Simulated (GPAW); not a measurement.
## STM contrast on 1T-FeClI monolayer

Aim: Tersoff-Hamann images of 1T-FeClI monolayer at several biases.

Main program and level: GPAW 26.7.0; GPAW, PAW setups; layer in a repeated cell with vacuum, relaxation of atoms and in-plane cell, in the first sound run; inputs show where later runs differ.

### 1. The structure

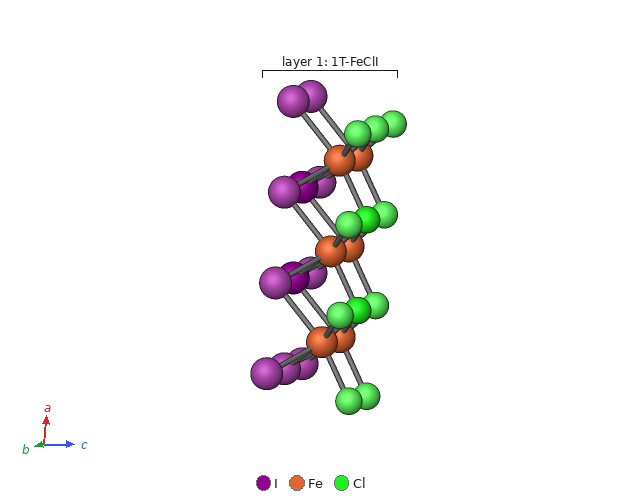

The starting structure, seen from the side, with the c axis across the page (iodine purple, iron orange, chlorine green). 2×1×1 cells are drawn. Some periodic images of atoms are drawn too.

The cell holds 3 atoms: 1 I, 1 Fe and 1 Cl. Cell: a = 3.604 Å, b = 3.604 Å, c = 20.629 Å, α = 90.0°, β = 90.0°, γ = 120.0°. Vacuum lies along c.

### 2. Relaxation

Forces are removed first; all later runs use this geometry.

Input file run.py:

```python
import json
import numpy as np
from ase import Atoms
from ase.filters import FrechetCellFilter
from ase.optimize import BFGS
from gpaw import GPAW, PW

slab = Atoms(
    ['I', 'Fe', 'Cl'],
    positions=[
        [1.80199, 1.04038, 9.00000],
        [0.00000, 0.00000, 10.66353],
        [-0.00000, 2.08076, 11.62938]],
    cell=[[3.60398, 0.0, 0.0], [-1.80199, 3.12114, 0.0], [0.0, 0.0, 20.6294]],
    pbc=[True, True, True],
    magmoms=[0.0, 4.0, 0.0])

slab.calc = GPAW(mode=PW(600), xc='PBE', kpts={'size': (9, 9, 1), 'gamma': True},
                 occupations={'name': 'fermi-dirac', 'width': 0.05}, nbands='160%',
                 convergence={'density': 1e-05}, maxiter=200,
                 symmetry={'tolerance': 1e-3}, txt='slab.txt')
result = {}
# The in-plane cell is free; stress needs a cell that repeats along all three vectors
path = []
opt = BFGS(FrechetCellFilter(slab, mask=[1, 1, 0, 0, 0, 1]), maxstep=0.2)
opt.attach(lambda: path.append((slab.get_potential_energy(), slab.positions.tolist(), slab.get_forces().tolist())))
result['relaxed'] = bool(opt.run(fmax=0.02, steps=45))
result['path'] = path
result['cell'] = slab.cell.tolist()
print('in-plane lattice', slab.cell.cellpar().round(4)[[0, 1, 5]])
energy = slab.get_potential_energy()
fermi = slab.calc.get_fermi_level()
v = slab.calc.get_electrostatic_potential().mean((0, 1)) - fermi
n = slab.calc.get_pseudo_density().mean((0, 1))
L = slab.cell[2, 2]
z = np.arange(len(v)) * L / len(v)
low, high = slab.positions[:, 2].min(), slab.positions[:, 2].max()
below, above = np.interp([low - 6.8, high + 6.8], z, v)
slopes = [np.interp(x, z, np.gradient(v, z)) for x in (low - 6.8, high + 6.8)]
eps = np.array([[slab.calc.get_eigenvalues(k, s) for k in range(len(slab.calc.get_ibz_k_points()))]
                for s in range(slab.calc.get_number_of_spins())]) - fermi
top, bottom = eps[eps < 0].max(), eps[eps > 0].min()
dipole = slab.get_dipole_moment()[2]
print(f'energy {energy:.4f} eV, Fermi level {fermi:.4f} eV, dipole {dipole:.5f} e A')
print(f'potential 6.8 A off the faces, from the Fermi level: lower {below:.4f} eV, upper {above:.4f} eV')
print(f'slope of the potential there: lower {slopes[0]:.5f}, upper {slopes[1]:.5f} eV/A')
print(f'nearest levels on the mesh: {top:.4f} and {bottom:.4f} eV')
print('magnetic moment', round(slab.get_magnetic_moment(), 3))
result.update(energy=energy, fermi=fermi, dipole=dipole, below=below, above=above, slopes=slopes, edges=[top, bottom],
              z=z.tolist(), v=v.tolist(), n=n.tolist(), positions=slab.positions.tolist(),
              forces=slab.get_forces(apply_constraint=False).tolist(), moments=slab.get_magnetic_moments().tolist())
json.dump(result, open('result.json', 'w'))
```

Command:

```console
$ OMP_NUM_THREADS=1 OPENBLAS_NUM_THREADS=1 python run.py
```

What it wrote:

```text
Step          Energy          fmax
BFGS:    0      -12.713641        2.291270
BFGS:    1      -12.930688        1.867995
BFGS:    2      -13.371188        0.413202
BFGS:    3      -13.391438        0.226223
BFGS:    4      -13.393493        0.176318
BFGS:    5      -13.394689        0.120494
BFGS:    6      -13.395875        0.061391
BFGS:    7      -13.396134        0.021511
BFGS:    8      -13.396137        0.008828
in-plane lattice [  3.8176   3.8176 120.    ]
energy -13.3849 eV, Fermi level -2.1881 eV, dipole -0.05217 e A
potential 6.8 A off the faces, from the Fermi level: lower 5.0237 eV, upper 5.1707 eV
slope of the potential there: lower -0.03626, upper -0.03626 eV/A
nearest levels on the mesh: -0.0239 and 0.0161 eV
magnetic moment 4.0
```

Elapsed: 10 min, on 1 thread of Intel Xeon Platinum 8375C at 2.90GHz (Ice Lake), shared host; peak memory 0.55 GiB.

This step gave:

```yaml
dipole_along_the_normal: -0.05217 e·Å
levels_nearest_the_fermi_level_on_the_mesh: -0.02386, 0.01605 eV from the Fermi level
site_moments: 0.1598, 3.359, 0.07940 μB
sum_of_the_site_moments: 3.598 μB
```

The electrostatic potential energy of an electron (without an applied field's), less the Fermi level, planar mean by z:

```csv
z (Å),"electrostatic potential energy of an electron (without an applied field's), less the Fermi level, planar mean (eV)"
0,5.10
2,5.03
4,4.95
6,4.87
8,0.141
10,-2.99
12,-10.0
14,5.31
16,5.27
18,5.19
20,5.12
```

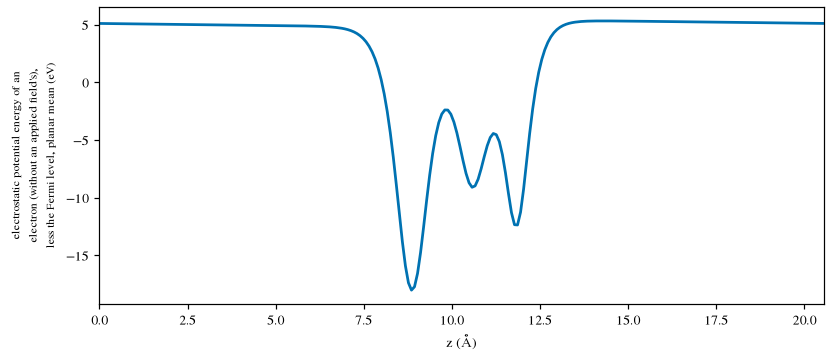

Electrostatic potential energy of an electron (without an applied field's), less the Fermi level, planar mean against z.

The pseudo valence density, planar mean oscillates, so the rows of the table below give means over windows of 2 Å about each position, cut where the curve ends. Its maxima inside the range that stand out by 2 % of the span (Å: e/Å³): 8.4: 0.301, 9.5: 0.342, 10.7: 0.670, 11.5: 0.434. Its minima: 8.8: 0.161, 10.0: 0.279, 11.2: 0.391.

The pseudo valence density, planar mean by z; means over each step:

```csv
z (Å),"pseudo valence density, planar mean (e/Å³)"
4,5.2e-6
6,0.00210
8,0.151
10,0.400
12,0.311
14,0.00751
16,1.0e-5
```

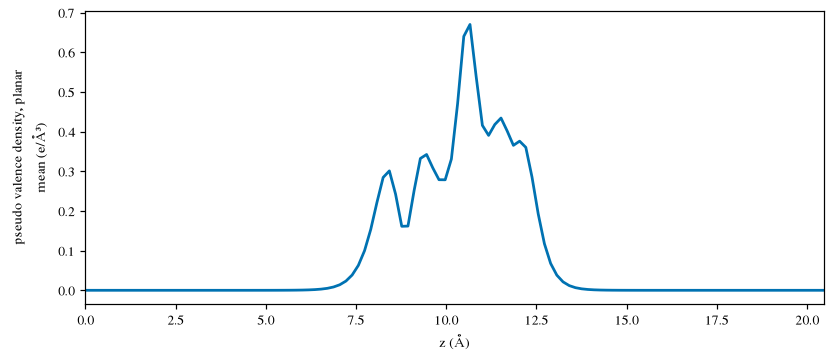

Pseudo valence density, planar mean against z.

Site moment by atom:

```csv
atom,site moment (μB)
I1,0.16
Fe2,3.36
Cl3,0.08
```

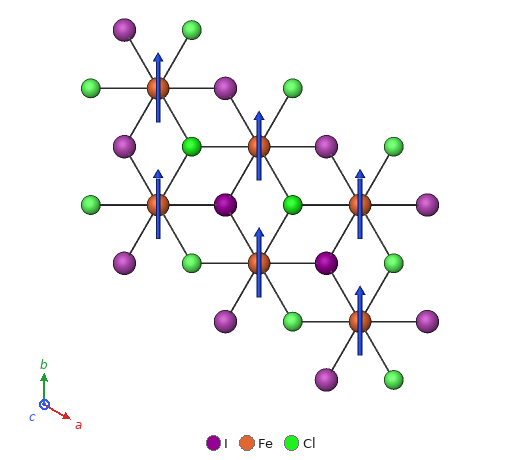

Site moment as arrows, the longest 3.36 μB. Up and down stand for the sign. Arrows give size and sign along the axis of quantisation, drawn up and down the page. 2×1×1 cells are drawn. Some periodic images of atoms are drawn too.

The relaxation lowered the energy of the cell by 0.678 eV (energies extrapolated to zero smearing; the optimiser's log prints free energies). The largest force left on a free atom is 0.0088 eV/Å.

### 3. The slab's potential

The work function is the vacuum plateau of the electrostatic potential less the Fermi level; a dipole layer lets the two faces have plateaus of their own.

This step: GPAW, PAW setups; slab in vacuum (GPAW 26.7.0).

The cell differs from the one that the last finished run ended in (c 20.629 → 20.976 Å).

Input file run.py:

```python
import json
import numpy as np
from ase import Atoms
from ase.dft.stm import STM
from gpaw import GPAW, PW

slab = Atoms(
    ['I', 'Fe', 'Cl'],
    positions=[
        [1.90881, 1.10205, 9.00000],
        [0.00000, -0.00000, 10.72422],
        [-0.00000, 2.20410, 11.97636]],
    cell=[[3.81762, -0.0, 0.0], [-1.90881, 3.30616, 0.0], [0.0, 0.0, 20.9764]],
    pbc=[True, True, False],
    magmoms=[0.0, 4.0, 0.0])

slab.calc = GPAW(mode=PW(400), xc='PBE', kpts={'size': (9, 9, 1), 'gamma': True},
                 occupations={'name': 'fermi-dirac', 'width': 0.05}, nbands='160%',
                 convergence={'density': 1e-05}, maxiter=200,
                 poissonsolver={'dipolelayer': 'xy'},
                 symmetry={'tolerance': 1e-3}, txt='slab.txt')
result = {}
energy = slab.get_potential_energy()
fermi = slab.calc.get_fermi_level()
v = slab.calc.get_electrostatic_potential().mean((0, 1)) - fermi
n = slab.calc.get_pseudo_density().mean((0, 1))
L = slab.cell[2, 2]
z = np.arange(len(v)) * L / len(v)
low, high = slab.positions[:, 2].min(), slab.positions[:, 2].max()
below, above = np.interp([low - 6.8, high + 6.8], z, v)
slopes = [np.interp(x, z, np.gradient(v, z)) for x in (low - 6.8, high + 6.8)]
eps = np.array([[slab.calc.get_eigenvalues(k, s) for k in range(len(slab.calc.get_ibz_k_points()))]
                for s in range(slab.calc.get_number_of_spins())]) - fermi
top, bottom = eps[eps < 0].max(), eps[eps > 0].min()
dipole = slab.get_dipole_moment()[2]
print(f'energy {energy:.4f} eV, Fermi level {fermi:.4f} eV, dipole {dipole:.5f} e A')
print(f'potential 6.8 A off the faces, from the Fermi level: lower {below:.4f} eV, upper {above:.4f} eV')
print(f'slope of the potential there: lower {slopes[0]:.5f}, upper {slopes[1]:.5f} eV/A')
print(f'nearest levels on the mesh: {top:.4f} and {bottom:.4f} eV')
print('magnetic moment', round(slab.get_magnetic_moment(), 3))
result.update(energy=energy, fermi=fermi, dipole=dipole, below=below, above=above, slopes=slopes, edges=[top, bottom],
              z=z.tolist(), v=v.tolist(), n=n.tolist(), positions=slab.positions.tolist(),
              forces=slab.get_forces(apply_constraint=False).tolist(), moments=slab.get_magnetic_moments().tolist())

# Images need the states of the whole zone, up to time reversal
slab.calc = slab.calc.fixed_density(symmetry={'point_group': False}, txt='states.txt', nbands='220%',
                                    convergence={'bands': 'CBM+0.8'})
stm = STM(slab)
result['stm'] = []
for bias in [-0.5, 0.5]:
    height = high + 3.0
    current = stm.get_averaged_current(bias, height)
    x, y, h = stm.scan(bias, current)
    i, f = divmod(height / L * stm.ldos.shape[2], 1)
    I = abs((1 - f) * stm.ldos[:, :, int(i)] + f * stm.ldos[:, :, int(i) + 1])
    print(f'bias {bias} V: mean current at 3.0 A {current:.4e}, corrugation {np.ptp(h):.4f} A')
    result['stm'].append(dict(bias=bias, current=current, h=(h - high).tolist(), I=I.tolist()))
json.dump(result, open('result.json', 'w'))
```

What it wrote:

```text
energy -13.2391 eV, Fermi level -2.2405 eV, dipole -0.04029 e A
potential 6.8 A off the faces, from the Fermi level: lower 4.8154 eV, upper 5.3927 eV
slope of the potential there: lower -0.00003, upper 0.00002 eV/A
nearest levels on the mesh: -0.0239 and 0.0161 eV
magnetic moment 4.0
bias -0.5 V: mean current at 3.0 A 1.8483e-06, corrugation 0.5074 A
bias 0.5 V: mean current at 3.0 A 1.6028e-06, corrugation 0.6227 A
```

Elapsed: 2.5 min, on 1 thread; peak memory 0.52 GiB.

Numbers from this step:

```
dipole along the normal                    : -0.04029 e·Å
levels nearest the Fermi level on the mesh : -0.02395, 0.01611 eV from the Fermi level
upper work function                        : 5.393 eV
lower work function                        : 4.815 eV
site moments                               : 0.1589, 3.358, 0.07836 μB
corrugation -0.5                           : 0.5074 Å
corrugation 0.5                            : 0.6227 Å
sum of the site moments                    : 3.595 μB
```

The electrostatic potential energy of an electron (without an applied field's), less the Fermi level, planar mean by z:

```csv
z (Å),"electrostatic potential energy of an electron (without an applied field's), less the Fermi level, planar mean (eV)"
0,5.10
2,4.82
4,4.82
6,4.81
8,1.61
10,-2.44
12,-12.3
14,5.35
16,5.39
18,5.39
20,5.39
```

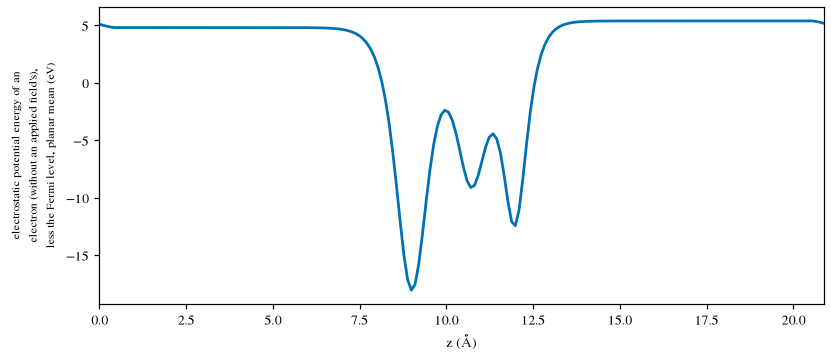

Electrostatic potential energy of an electron (without an applied field's), less the Fermi level, planar mean against z.

The pseudo valence density, planar mean oscillates, so the rows of the table below give means over windows of 2 Å about each position, cut where the curve ends. Its maxima inside the range that stand out by 2 % of the span (Å: e/Å³): 8.6: 0.301, 9.6: 0.336, 10.7: 0.679, 11.6: 0.430. Its minima: 9.0: 0.147, 10.1: 0.275, 11.3: 0.394.

Table of pseudo valence density, planar mean by z; means over each step:

```csv
z (Å),"pseudo valence density, planar mean (e/Å³)"
4,3.9e-6
6,0.00145
8,0.139
10,0.378
12,0.341
14,0.0121
16,1.6e-5
```

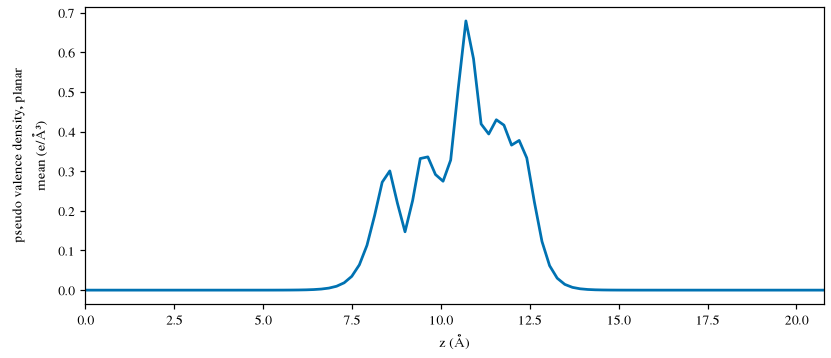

Pseudo valence density, planar mean against z.

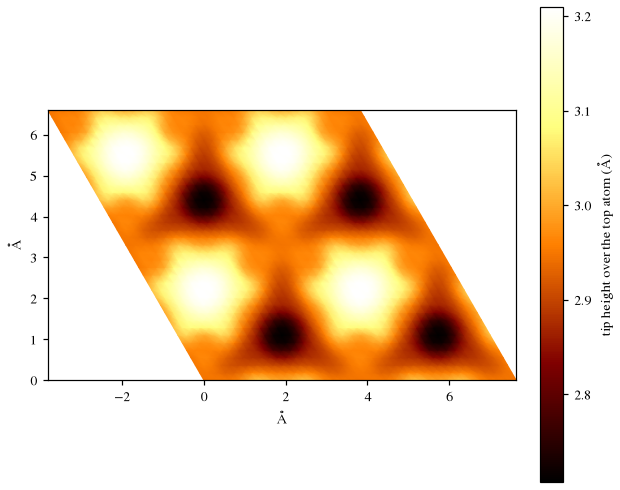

Tip height over the top atom over a1 and a2. Sample bias -0.5 V, constant current at the mean current 3.0 Å over the top atom. The cell is repeated, with its origin at the lower left corner.

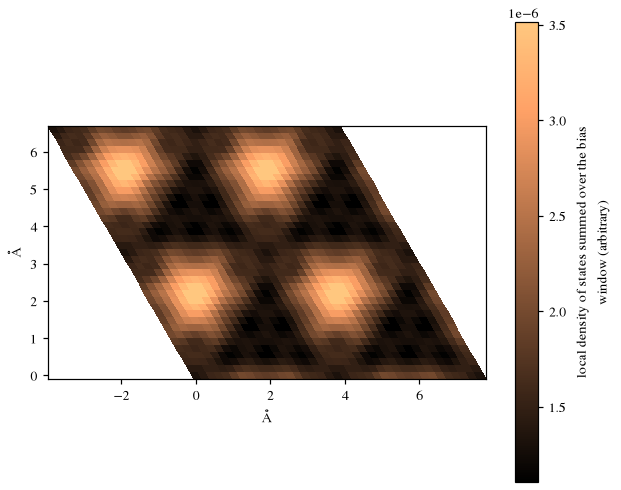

Local density of states summed over the bias window over a1 and a2. Sample bias -0.5 V, constant height 3.0 Å over the top atom. The cell is repeated, with its origin at the lower left corner.

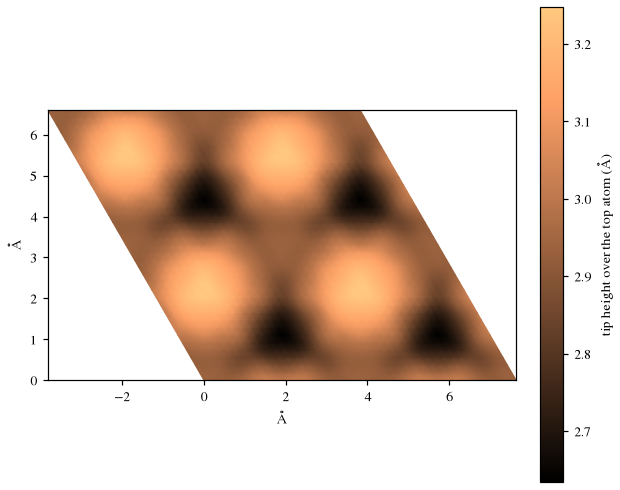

Tip height over the top atom over a1 and a2. Sample bias 0.5 V, constant current at the mean current 3.0 Å over the top atom. The cell is repeated, with its origin at the lower left corner.

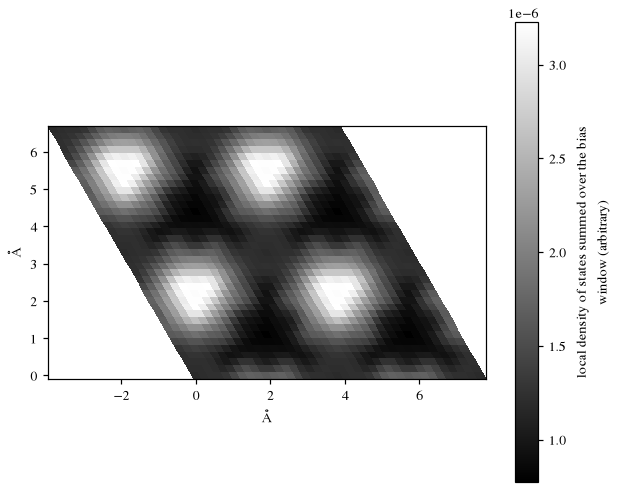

Local density of states summed over the bias window over a1 and a2. Sample bias 0.5 V, constant height 3.0 Å over the top atom. The cell is repeated, with its origin at the lower left corner.

The potential is flat to 2.9e-5 eV/Å where it is read, so the vacuum is wide enough.

### 4. A changed run

One more run, with changed settings.

run.py: that of step 3 with these lines changed.

```diff
@@ -3,4 +3,4 @@
 from ase import Atoms
-from ase.dft.stm import STM
 from gpaw import GPAW, PW
+from gpaw.external import ConstantElectricField
 
@@ -13,3 +13,3 @@
     cell=[[3.81762, -0.0, 0.0], [-1.90881, 3.30616, 0.0], [0.0, 0.0, 20.9764]],
-    pbc=[True, True, False],
+    pbc=[True, True, True],
     magmoms=[0.0, 4.0, 0.0])
@@ -18,4 +18,4 @@
                  occupations={'name': 'fermi-dirac', 'width': 0.05}, nbands='160%',
-                 convergence={'density': 1e-05}, maxiter=200,
-                 poissonsolver={'dipolelayer': 'xy'},
+                 convergence={'density': 1e-05}, maxiter=50,
+                 external=ConstantElectricField(0.1, [0, 0, 1]),
                  symmetry={'tolerance': 1e-3}, txt='slab.txt')
@@ -43,16 +43,2 @@
               forces=slab.get_forces(apply_constraint=False).tolist(), moments=slab.get_magnetic_moments().tolist())
-
-# Images need the states of the whole zone, up to time reversal
-slab.calc = slab.calc.fixed_density(symmetry={'point_group': False}, txt='states.txt', nbands='220%',
-                                    convergence={'bands': 'CBM+0.8'})
-stm = STM(slab)
-result['stm'] = []
-for bias in [-0.5, 0.5]:
-    height = high + 3.0
-    current = stm.get_averaged_current(bias, height)
-    x, y, h = stm.scan(bias, current)
-    i, f = divmod(height / L * stm.ldos.shape[2], 1)
-    I = abs((1 - f) * stm.ldos[:, :, int(i)] + f * stm.ldos[:, :, int(i) + 1])
-    print(f'bias {bias} V: mean current at 3.0 A {current:.4e}, corrugation {np.ptp(h):.4f} A')
-    result['stm'].append(dict(bias=bias, current=current, h=(h - high).tolist(), I=I.tolist()))
 json.dump(result, open('result.json', 'w'))
```

What it wrote:

```text
energy -13.2362 eV, Fermi level -2.2590 eV, dipole -0.00951 e A
potential 6.8 A off the faces, from the Fermi level: lower 5.1139 eV, upper 5.1425 eV
slope of the potential there: lower -0.00653, upper -0.00648 eV/A
nearest levels on the mesh: -0.0209 and 0.0142 eV
magnetic moment 4.0
```

Wall time 2.4 min (1 thread); peak memory 0.39 GiB.

The run finished. A setting was moved off its sound value on purpose, so it serves as a test and not as the result.

The fault put into the input: a field without a dipole layer in a repeating cell (field = 0.1, dipole = false and pbc_z = true).

The two runs compared:

```csv
quantity,this run,sound run,difference
dipole along the normal (e·Å),-0.0095077,-0.040290,0.0308
sum of the site moments (μB),3.5950,3.5950,3.0e-5
```

The two runs differ clearly in the dipole along the normal: -0.00951 e·Å against -0.0403 e·Å.

### 5. Summary of results

| Item | Value |
| --- | --- |
| work function, upper and lower face | 5.393 and 4.815 eV |
| dipole along the normal | -0.0403 e Å |
| corrugation at -0.5 V | 0.507 Å |
| corrugation at 0.5 V | 0.623 Å |

**Reading.** The corrugation at constant current is largest at 0.5 V, where the tip height varies by 0.62 Å over the cell. Negative sample bias images filled states, positive bias empty ones. The two faces differ by 0.58 eV, the step that the slab's dipole makes (e p/(ε0 A) gives 0.58 eV), so the dipole layer is needed. The images are of Tersoff-Hamann type: an s-wave tip, no tip-sample forces, heights closer than in a microscope. The starting lattice was a guess from atomic radii; the relaxation moved it by 6 %. The relaxation of atoms and cell ran in a fully periodic cell without the dipole layer, so the atoms of this polar layer felt a small spurious field. One magnetic start was tried; another order may lie lower. The layer's cell and atoms come from the relaxation; spin-orbit coupling and temperature are left out.

[Logs are printed without paths, hosts, clocks, repeated set-up lines and the standing remarks that a program may print on its own settings, such as how far it seeks lower states.]

[Hosts, paths, dates, database ids (printed as entryN), source tags and the programs' standing remarks are cut or masked in the printed files.]
